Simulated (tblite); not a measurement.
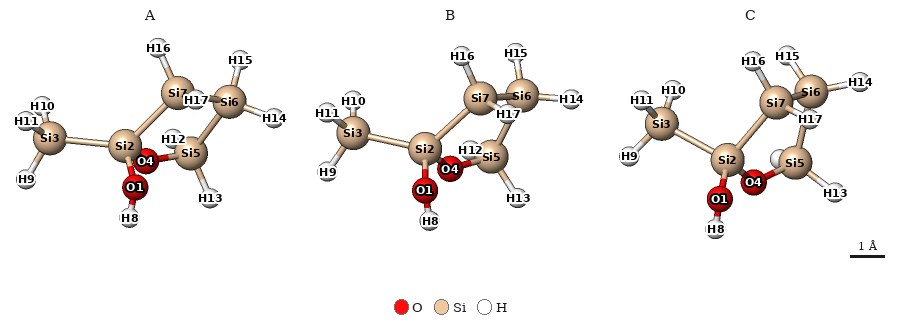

3 geometries from one relaxation of Si₅H₁₀O₂, in shuffled order. The picture is a ball-and-stick view, seen at a tilt.

Computed with tblite, GFN2-xTB geometry optimisation, gas phase. 

Q: Order the frames from highest to lowest energy.

A: C, B, A. They are steps 0, 72, 142, at +0.520 eV, +0.036 eV relative to the last. H15 moves most after the best rigid fit: 1.61 Å. By element the largest moves are H 1.61 Å, O 0.71 Å, Si 0.67 Å. Near-neighbour distances that change, for instance: O4–Si5 1.690 → 1.633 Å, Si5–Si6 2.355 → 2.321 Å, Si2–Si3 2.335 → 2.307 Å, Si3–H10 1.496 → 1.467 Å. Among the angles between lasting bonds that change: Si3–Si2–Si7 105.3° → 130.6°, O1–Si2–Si7 113.2° → 101.9°, H16–Si7–H17 112.8° → 103.4°. Among other motions, torsion angles change about Si2–O4 by about 40°, Si2–Si7 by about 35°, Si6–Si7 by about 30°. After 142 geometry steps the energy has fallen by 0.520 eV. The run took 1.5 s on 1 thread of Intel(R) Xeon(R) 6975P-C (shared host).
